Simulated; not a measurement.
# PbO (NiAs type): Wannier runs under varied settings

Which of these Wannier inputs for PbO (NiAs type) end well? Each is run as it stands.

Method: plane waves, PAW; the settings change from run to run, as each input shows.

4 further runs of the same task are left out: 4 that didn't finish.

### 1 The structure to begin with

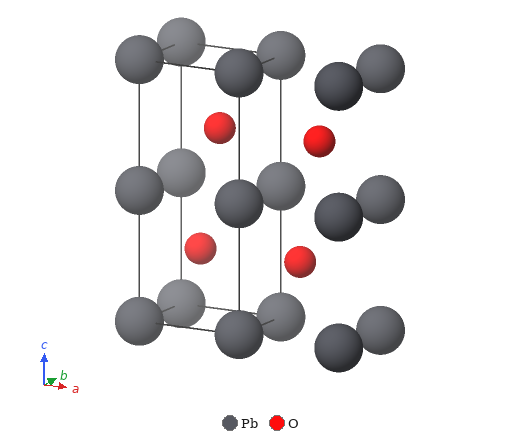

The starting structure, seen slightly off an axis (lead dark grey, oxygen red). 2×1×1 cells are drawn. Atoms on the faces are drawn again on the opposite ones.

Coordinates:

```cif
data_structure
_symmetry_space_group_name_H-M 'P6_3/mmc'
_symmetry_Int_Tables_number 194
_cell_length_a 3.5665
_cell_length_b 3.5665
_cell_length_c 6.4701
_cell_angle_alpha 90.000
_cell_angle_beta 90.000
_cell_angle_gamma 120.000
_cell_volume 71.27
loop_
_atom_site_label
_atom_site_type_symbol
_atom_site_symmetry_multiplicity
_atom_site_Wyckoff_symbol
_atom_site_fract_x
_atom_site_fract_y
_atom_site_fract_z
_atom_site_occupancy
Pb1 Pb 2 a 0.00000 0.00000 0.00000 1
O1 O 2 c 0.33333 0.66667 0.25000 1
```

The cell was relaxed beforehand with r2SCAN; those runs aren't shown. No run includes spin-orbit coupling, which matters for Pb.

### 2 Try 1

input.yaml

```yaml
crystal:
  lattice:
    - [3.5664584755, 0.0, 0.0]
    - [-1.7832292377, 3.0886436413, 0.0]
    - [0.0, 0.0, 6.4701096425]
  atoms:
    - { symbol: Pb, position: [0.0, 0.0, 0.0] }
    - { symbol: Pb, position: [0.0, 0.0, 0.5] }
    - { symbol: O, position: [0.3333333333, 0.6666666667, 0.25] }
    - { symbol: O, position: [0.6666666667, 0.3333333333, 0.75] }
kpoints:
  mp_grid: { grid: [6, 6, 4] }
  band_path:
    path:
      - [[0.0, 0.0, 0.0], [0.5, 3.425126006328e-17, 0.0], [0.3333333333333, 0.3333333333333, 0.0], [0.0, 0.0, 0.0], [0.0, 0.0, 0.5], [0.5, 3.425126006328e-17, 0.5], [0.3333333333333, 0.3333333333333, 0.5], [0.0, 0.0, 0.5]]
      - [[0.5, 3.425126006328e-17, 0.5], [0.5, 3.425126006328e-17, 0.0]]
      - [[0.3333333333333, 0.3333333333333, 0.5], [0.3333333333333, 0.3333333333333, 0.0]]
    npoints: 10
hamiltonian:
  xc: r2scan
scf:
  occupations: { method: fermi_dirac, width: 0.02 }
  n_extra_bands: 8
output:
  forces: false
  stress: false
  eigenvalues: true
  wannier:
    kmesh: [6, 6, 4]
    projections: [{ species: Pb, l: s, shell: 6 }, { species: O, l: p, shell: 2 }]
    minimise: true
    write_hr: true
    conv_tol: 1.0e-08
    max_iter: 3000
    disentanglement: { window: [0.37, 22.44], frozen_window: [3.37, 11.24] }
  write_density: true
  write_potential: true
  elf: true
  volumetric_format: npy
```

Launch:

```sh
$ dft run input.yaml --threads 4 --pin off --max-ram 3686MiB --backend cpu --events-out ev --progress --plain --runs-dir out
```

Log:

```text
Warning: RAYON_NUM_THREADS=4 ignored (pool sized by the plan → 4); use --threads N
scf.n_extra_bands = 8 over 20 filled bands (N_el = 40.0): the run solves 28 bands
Engine: dft, x86_64-unknown-linux-gnu
Pseudopotentials: kind: paw
Pseudopotential: Pb, paw, valence charge 14, recommended cutoff 500 eV (meta_gga), Pb.paw
Pseudopotential: O, paw, valence charge 6, recommended cutoff 500 eV (meta_gga), O.paw
Functional definition: r2SCAN
  parameter k0 = 0.174
  parameter k1 = 0.065
  parameter a1 = 4.9479
  exchange = r2scan_x(k0 = k0, k1 = k1, a1 = a1)
  correlation = r2scan_c
Crystal: 4 atoms, lattice volume = 71.272 Å³
Basis set: ecut = 500 eV, 1847 PW (Γ), exchange–correlation on 108×108×192 points (64 copies of the dense FFT grid, shifted against one another)
Bands: 28, of which v1, the nominal top of the filled ones, is band 20 counted from 1 (19 counted from 0)
Symmetry: 24 space group operations
Space group: P63/mmc (ITA 194), of the structure as read, at distance tolerance 4.1e-5 Å
k-points: 21 of 144
Non-local potential: Pb, projectors of the file, l = 0: 2, l = 1: 2, l = 2: 2, l = 3: 2
Non-local potential: O, projectors of the file, l = 0: 2, l = 1: 2, l = 2: 1
PAW form: soft (Blöchl's): semilocal exchange-correlation on the pseudo side does not see the compensation charge
PAW frozen core: Pb, regenerated for the run's functional (the file was generated under x = pbe(κ = 0.804, μ = 0.2195149727645171), c = pbe(β = 0.06672455060314922))
PAW frozen core: O, regenerated for the run's functional (the file was generated under x = pbe(κ = 0.804, μ = 0.2195149727645171), c = pbe(β = 0.06672455060314922))
PAW one-centre angular grid: Pb, 590 points (default); XC on 160 Gauss nodes
PAW one-centre angular grid: O, 302 points (default); XC on 160 Gauss nodes
Initial density: superposition of atomic densities (neutral atoms: chi_scale 0, normalization atom), corrected by the library's trained network
Initial wavefunctions: pseudopotential atomic-orbital guess
Functional: x = r2scan, c = r2scan; τ floored in thin density (d = 2e-4 eV/Å³)
SCF iter   1: F=—  HF=-24977.254133 eV  |F-HF|=—  |Δ(HF+E_count)|=         —  Δρ=1.09e-2  dr2=1.02e-1  dr2_τ=6.94e-2  ethr=1.77e-3  ⟨swp⟩=7.7  Hψ=3009  notcnv=0  defer=3
preconditioner: auto → Resta (q_TF=auto, 2.478 Å⁻¹)  ε∞=3.3  [insulator: Δε(μ)=0.095 eV  Ē_g=18.308 eV  σ=0.020 eV  W_gap=0.81  n_scr=22 (ndim 8)  ℏωp=27.8 eV  f_vac=0.007  D(μ)=0.18/eV (n_scr^D=0)  ε∞_Penn≈3.3]
SCF iter   2: F=—  HF=-24977.285417 eV  |F-HF|=—  |Δ(HF+E_count)|=   3.13e-2  Δρ=5.58e-3  dr2=9.48e-3  dr2_τ=3.78e-3  ethr=2.55e-4  ⟨swp⟩=2.4  Hψ=1259  notcnv=0  defer=40
SCF iter   3: F=—  HF=-24977.284744 eV  |F-HF|=—  |Δ(HF+E_count)|=   6.73e-4  Δρ=2.24e-3  dr2=3.81e-3  dr2_τ=1.92e-4  ethr=2.37e-5  ⟨swp⟩=3.0  Hψ=1096  notcnv=0  defer=40
SCF iter   4: F=—  HF=-24977.284343 eV  |F-HF|=—  |Δ(HF+E_count)|=   4.01e-4  Δρ=8.95e-4  dr2=3.17e-4  dr2_τ=4.93e-5  ethr=9.52e-6  ⟨swp⟩=2.9  Hψ=1054  notcnv=0  defer=40
SCF iter   5: F=—  HF=-24977.284361 eV  |F-HF|=—  |Δ(HF+E_count)|=   1.75e-5  Δρ=1.89e-4  dr2=3.05e-5  dr2_τ=1.93e-6  ethr=7.94e-7  ⟨swp⟩=2.1  Hψ=739  notcnv=0  defer=40
SCF iter   6: F=—  HF=-24977.284360 eV  |F-HF|=—  |Δ(HF+E_count)|=   9.36e-7  Δρ=4.52e-5  dr2=1.51e-6  dr2_τ=1.83e-7  ethr=7.63e-8  ⟨swp⟩=2.0  Hψ=703  notcnv=0  defer=40
SCF iter   7: F=—  HF=-24977.284360 eV  |F-HF|=—  |Δ(HF+E_count)|=   4.71e-8  Δρ=2.63e-5  dr2=5.64e-7  dr2_τ=1.75e-8  ethr=3.77e-9  ⟨swp⟩=1.0  Hψ=549  notcnv=0  defer=40
SCF iter   8: F=-24977.284360 eV  HF=-24977.284360 eV  |F-HF|=2.12e-8  |Δ(HF+E_count)|=   7.51e-8  Δρ=5.60e-6  dr2=2.64e-8  dr2_τ=6.53e-10  ethr=2.50e-10  ⟨swp⟩=7.1  Hψ=2201  notcnv=0
SCF 1 converged in 8 iterations: F = -24977.284360 eV  dr2 = 2.64e-8
NSCF: frozen V_eff on 93 k-points
NSCF: frozen V_eff on 25 k-points
the Wannier pass solved 25 of the 144 points of its mesh, and has the states at the others by symmetry: states obtained by the crystal's operations at points that were solved too leave a residual of 2.77e-13 eV (read by the count's bands and the next), within 5.56e-6 eV
NSCF: frozen V_eff on 25 k-points
the Wannier pass solved 25 of the 144 points of its mesh, and has the states at the others by symmetry: states obtained by the crystal's operations at points that were solved too leave a residual of 3.65e-13 eV (read by the count's bands and the next), within 5.56e-6 eV
SCF converged after 8 iterations
Free energy (F): -24977.284360 eV
Harris-Foulkes:  -24977.284360 eV  (|F-HF|=2.12e-8)
Internal energy: -24977.283815 eV  (E = F + TS)
E sigma→0 (E₀):  -24977.284088 eV
Entropy (-TS):   -0.000544 eV (-0.136 meV/atom)
Fermi energy:    10.400676 eV
--- Per-component energies (eV) ---
  E_band       = -71.071262
  E_kinetic    = 922.316880
  E_local      = -2496.258371  (includes V_loc(G=0)·N_el)
  E_nonlocal   = 796.820518
  E_hartree    = 961.231188
  E_xc         = -565.475396
  E_vxc        = -503.714682  (∫ρ·V_xc dr)
  E_paw        = -21179.337492  (= ΣΔE_a)
  E_vpaw       = -747.369131  (= ΣTr[D̂ρ^β])
  E_aug_tail   = 0.002087  (compensation charges beyond the density's cutoff)
  E_vtau       = 34.665356  (kinetic-family band-sum trace: ∫τ·v_τ [+ j·A + Jᵃ·Aᵃ] dr)
  E_ewald      = -3418.450351
  E_core_change = 1.867123  (= ΣΔE_core)
  E_smearing   = -0.000544  (= −TS)
  E_closure    = -0.000000  (closes the sum)
  Σ components = -24977.284360   (vs F -24977.284360, Δ=0.00e0)
--- Band table (eV; the first three rows and the last of 21) ---
  k-point 0: bands = ["-8.5548", "-8.0071", "-7.3144", "-7.0710", "-7.0710", "-7.0339", "-7.0339", "-6.9755", "-6.9755", "-6.9019", "-6.7965", "-6.7965", "0.8947", "2.1813", "7.2329", "7.8428", "7.8428", "8.2452", "8.2452", "10.3696", "10.7430", "16.9127", "16.9127", "18.4605", "18.4605", "18.5483", "20.4759", "21.2906"]
  k-point 1: bands = ["-8.4790", "-8.0927", "-7.2552", "-7.0655", "-7.0655", "-7.0393", "-7.0393", "-6.9627", "-6.9499", "-6.9499", "-6.8233", "-6.8233", "1.0494", "1.9483", "7.5593", "7.9036", "7.9036", "8.1882", "8.1882", "9.3448", "12.1194", "16.5822", "17.0730", "17.0730", "18.1317", "18.1317", "21.2222", "21.4794"]
  k-point 2: bands = ["-8.2906", "-8.2906", "-7.1099", "-7.1099", "-7.0523", "-7.0523", "-7.0523", "-7.0523", "-6.8872", "-6.8872", "-6.8872", "-6.8872", "1.4620", "1.4620", "8.0479", "8.0479", "8.0479", "8.0479", "8.3468", "8.3468", "14.1410", "14.1410", "17.5274", "17.5274", "17.5274", "17.5274", "21.5872", "21.5872"]
  k-point 20: bands = ["-8.3707", "-8.3707", "-6.9956", "-6.9956", "-6.9747", "-6.9747", "-6.9597", "-6.9597", "-6.9560", "-6.9560", "-6.2514", "-6.2514", "2.4323", "2.4323", "5.5915", "5.5915", "7.7935", "7.7935", "8.9607", "8.9607", "11.7638", "11.7638", "14.7355", "14.7355", "15.8823", "15.8823", "21.8511", "21.8511"]
Error: a combination of the trial orbitals is all but absent from the optimal subspace at ik = 0: its weight there is 1.8e-15 of the largest combination's or less, which the computation cannot tell from zero, so that the projections give no starting gauge (the trial orbitals are those of output.wannier.projections, and ik = 0 is k-point 1 of the .win and .amn files); move output.wannier.disentanglement.frozen_window, whose bands are always kept in the subspace
```

It took 12 s on 4 threads of AMD EPYC (Zen 3), shared host; peak memory 0.59 GiB.

**Diagnosis.** It ended in an error. Some combination of the trial orbitals has almost no weight, at one k point, in the states chosen from the window. To mend it, choose trial orbitals that match the bands, or move the windows as the message advises.

### 3 Try 2

Edit input.yaml of step 2 so:

```diff
@@ -19,6 +19,6 @@
 hamiltonian:
-  xc: r2scan
+  xc: pbe
 scf:
   occupations: { method: fermi_dirac, width: 0.02 }
-  n_extra_bands: 8
+  n_extra_bands: 6
 output:
@@ -29,3 +29,3 @@
     kmesh: [6, 6, 4]
-    projections: [{ species: Pb, l: s, shell: 6 }, { species: O, l: p, shell: 2 }]
+    projections: [{ species: O, l: p, shell: 2 }]
     minimise: true
@@ -33,7 +33,3 @@
     conv_tol: 1.0e-08
-    max_iter: 3000
-    disentanglement: { window: [0.37, 22.44], frozen_window: [3.37, 11.24] }
-  write_density: true
-  write_potential: true
-  elf: true
-  volumetric_format: npy
+    max_iter: 1000
+    disentanglement: { window: [16.51, 2.51] }
```

Launch:

```sh
$ dft run input.yaml --threads 4 --pin off --max-ram 3686MiB --backend cpu --events-out ev --progress --plain --runs-dir out
```

Log:

```text
Error: invalid value for `output.wannier.disentanglement.window`: [16.51, 2.51] eV must be finite with min < max
```

Wall time 0.43 s (4 threads of AMD EPYC (Zen 3), shared host); peak memory 0.083 GiB.

Diagnosis: Refused before any calculation. The outer window runs backwards. Fix: put the lower energy first.

### 4 Try 3

Edit input.yaml of step 3 so:

```diff
@@ -34,2 +34,2 @@
     max_iter: 1000
-    disentanglement: { window: [16.51, 2.51] }
+    disentanglement: { window: [-6.56, 29.44], frozen_window: [5.95, 10.32] }
```

Launch:

```sh
$ dft run input.yaml --threads 4 --pin off --max-ram 3686MiB --backend cpu --events-out ev --progress --plain --runs-dir out
```

Log:

```text
Warning: RAYON_NUM_THREADS=4 ignored (pool sized by the plan → 4); use --threads N
scf.n_extra_bands = 6 over 20 filled bands (N_el = 40.0): the run solves 26 bands
[... 2 set-up lines as earlier in the session ...]
Pseudopotential: Pb, paw, valence charge 14, recommended cutoff 420 eV (normal), Pb.paw
Pseudopotential: O, paw, valence charge 6, recommended cutoff 420 eV (normal), O.paw
Functional definition: PBE
  parameter kappa = 0.804
  parameter beta = 0.06672455060314922
  exchange = pbe_x(kappa = kappa, mu = beta*pi^2/3)
  correlation = pbe_c(beta = beta)
Crystal: 4 atoms, lattice volume = 71.272 Å³
Basis set: ecut = 420 eV, 1347 PW (Γ)
Bands: 26, of which v1, the nominal top of the filled ones, is band 20 counted from 1 (19 counted from 0)
[... 2 set-up lines as earlier in the session ...]
k-points: 21 of 144
[... 3 set-up lines as earlier in the session ...]
PAW one-centre angular grid: Pb, 590 points (default); XC on 64 Gauss nodes
PAW one-centre angular grid: O, 110 points (default); XC on 64 Gauss nodes
[... 2 set-up lines as earlier in the session ...]
Functional: x = pbe(κ = 0.804, μ = 0.2195149727645171), c = pbe(β = 0.06672455060314922)
SCF iter   1: F=—  HF=-24946.016299 eV  |F-HF|=—  |Δ(HF+E_count)|=         —  Δρ=1.24e-3  dr2=4.66e-4  ethr=1.77e-3  ⟨swp⟩=7.5  Hψ=2620  notcnv=0
preconditioner: auto → Resta (q_TF=auto, 2.478 Å⁻¹)  ε∞=4.0  [insulator: Δε(μ)=0.157 eV  Ē_g=15.990 eV  σ=0.020 eV  W_gap=0.69  n_scr=22 (ndim 8)  ℏωp=27.8 eV  f_vac=0.007  D(μ)=0.50/eV (n_scr^D=2)  ε∞_Penn≈4.0]
SCF iter   2: F=—  HF=-24946.015688 eV  |F-HF|=—  |Δ(HF+E_count)|=   6.11e-4  Δρ=6.33e-4  dr2=1.29e-4  ethr=1.17e-6  ⟨swp⟩=2.6  Hψ=1255  notcnv=0  defer=17
SCF iter   3: F=—  HF=-24946.015965 eV  |F-HF|=—  |Δ(HF+E_count)|=   2.78e-4  Δρ=1.83e-4  dr2=1.78e-5  ethr=3.23e-7  ⟨swp⟩=2.0  Hψ=739  notcnv=0  defer=17
SCF iter   4: F=—  HF=-24946.016000 eV  |F-HF|=—  |Δ(HF+E_count)|=   3.52e-5  Δρ=5.12e-5  dr2=1.32e-6  ethr=4.44e-8  ⟨swp⟩=2.7  Hψ=914  notcnv=0  defer=17
iter 5 did not close the SCF: its close was put off for the readings that it lacked (scf_convergence_deferred on its scf_iter line)
SCF iter   5: F=-24946.016002 eV  HF=-24946.016002 eV  |F-HF|=2.17e-8  |Δ(HF+E_count)|=   2.06e-6  Δρ=7.06e-6  dr2=4.14e-8  ethr=3.30e-9  ⟨swp⟩=2.1  Hψ=908  notcnv=0  defer=17
SCF iter   6: F=-24946.016003 eV  HF=-24946.016003 eV  |F-HF|=1.09e-11  |Δ(HF+E_count)|=   3.44e-8  Δρ=2.37e-6  dr2=3.62e-9  ethr=1.03e-10  ⟨swp⟩=5.0  Hψ=1889  notcnv=0
SCF 1 converged in 6 iterations: F = -24946.016003 eV  dr2 = 3.62e-9
NSCF: frozen V_eff on 93 k-points
NSCF: frozen V_eff on 25 k-points
the Wannier pass solved 25 of the 144 points of its mesh, and has the states at the others by symmetry: states obtained by the crystal's operations at points that were solved too leave a residual of 2.52e-13 eV (read by the count's bands and the next), within 5.56e-6 eV
NSCF: frozen V_eff on 25 k-points
the Wannier pass solved 25 of the 144 points of its mesh, and has the states at the others by symmetry: states obtained by the crystal's operations at points that were solved too leave a residual of 2.88e-13 eV (read by the count's bands and the next), within 5.56e-6 eV
NSCF: frozen V_eff on 25 k-points
the Wannier pass solved 25 of the 144 points of its mesh, and has the states at the others by symmetry: states obtained by the crystal's operations at points that were solved too leave a residual of 3.83e-13 eV (read by the count's bands and the next), within 5.56e-6 eV
NSCF: frozen V_eff on 25 k-points
the Wannier pass solved 25 of the 144 points of its mesh, and has the states at the others by symmetry: states obtained by the crystal's operations at points that were solved too leave a residual of 5.06e-13 eV (read by the count's bands and the next), within 5.56e-6 eV
SCF converged after 6 iterations
Free energy (F): -24946.016003 eV
Harris-Foulkes:  -24946.016003 eV  (|F-HF|=1.09e-11)
Internal energy: -24946.015380 eV  (E = F + TS)
E sigma→0 (E₀):  -24946.015691 eV
Entropy (-TS):   -0.000623 eV (-0.156 meV/atom)
Fermi energy:    10.373828 eV
--- Per-component energies (eV) ---
  E_band       = -45.125329
  E_kinetic    = 921.332729
  E_local      = -2489.944258  (includes V_loc(G=0)·N_el)
  E_nonlocal   = 796.539801
  E_hartree    = 956.035506
  E_xc         = -590.890802
  E_vxc        = -455.013634  (∫ρ·V_xc dr)
  E_paw        = -21120.642800  (= ΣΔE_a)
  E_vpaw       = -730.116997  (= ΣTr[D̂ρ^β])
  E_aug_tail   = 0.004796  (compensation charges beyond the density's cutoff)
  E_ewald      = -3418.450351
  E_smearing   = -0.000623  (= −TS)
  E_closure    = 0.000000  (closes the sum)
  Σ components = -24946.016003   (vs F -24946.016003, Δ=0.00e0)
--- Band table (eV; the first three rows and the last of 21) ---
  k-point 0: bands = ["-7.3568", "-6.7572", "-6.4721", "-6.2402", "-6.2402", "-6.2029", "-6.2029", "-6.1514", "-6.1514", "-6.0677", "-5.9725", "-5.9725", "1.2652", "2.5045", "7.5295", "8.1361", "8.1361", "8.5329", "8.5329", "10.2505", "10.8709", "16.6974", "16.6974", "18.2445", "18.2445", "18.2851"]
  k-point 1: bands = ["-7.2740", "-6.8514", "-6.4149", "-6.2346", "-6.2346", "-6.2083", "-6.2083", "-6.1279", "-6.1259", "-6.1259", "-5.9994", "-5.9994", "1.4176", "2.2850", "7.8240", "8.1962", "8.1962", "8.4764", "8.4764", "9.4269", "12.0495", "16.3412", "16.8560", "16.8560", "17.9120", "17.9120"]
  k-point 2: bands = ["-7.0682", "-7.0682", "-6.2732", "-6.2732", "-6.2213", "-6.2213", "-6.2213", "-6.2213", "-6.0633", "-6.0633", "-6.0633", "-6.0633", "1.8197", "1.8197", "8.3382", "8.3382", "8.3382", "8.3382", "8.5345", "8.5345", "13.9740", "13.9740", "17.3072", "17.3072", "17.3072", "17.3072"]
  k-point 20: bands = ["-7.2364", "-7.2364", "-6.1672", "-6.1672", "-6.1386", "-6.1386", "-6.1295", "-6.1295", "-6.1258", "-6.1258", "-5.3070", "-5.3070", "2.7515", "2.7515", "5.8781", "5.8781", "8.0862", "8.0862", "9.1650", "9.1650", "11.6528", "11.6528", "14.5630", "14.5630", "15.6228", "15.6228"]
Error: a combination of the trial orbitals is all but absent from the optimal subspace at ik = 0: its weight there is 1.3e-15 of the largest combination's or less, which the computation cannot tell from zero, so that the projections give no starting gauge (the trial orbitals are those of output.wannier.projections, and ik = 0 is k-point 1 of the .win and .amn files); move output.wannier.disentanglement.frozen_window, whose bands are always kept in the subspace
```

Run time: 35 s. Hardware: 4 threads of AMD EPYC (Zen 3), shared host; peak memory 0.52 GiB.

What is wrong: The run stopped with an error. Some combination of the trial orbitals has almost no weight, at one k point, in the states chosen from the window. Cure: choose trial orbitals that match the bands, or move the windows as the message advises.

### 5 How the runs ended

```tsv
try	settings	ended	fault	time
1	r2SCAN, 8 functions, 6×6×4, window 0.37 to 22.44 eV, frozen 3.37 to 11.24 eV	stopped by an error	some combination of the trial orbitals has almost no weight, at one k point, in the states chosen from the window	12 s
2	PBE, 6 functions, 6×6×4, window 16.51 to 2.51 eV	refused	the outer window runs backwards	0.43 s
3	PBE, 6 functions, 6×6×4, window -6.56 to 29.44 eV, frozen 5.95 to 10.32 eV	stopped by an error	some combination of the trial orbitals has almost no weight, at one k point, in the states chosen from the window	35 s
```

In words: 2 stopped by an error, 1 refused. No run passed without a fault or warning, so no result is quoted.
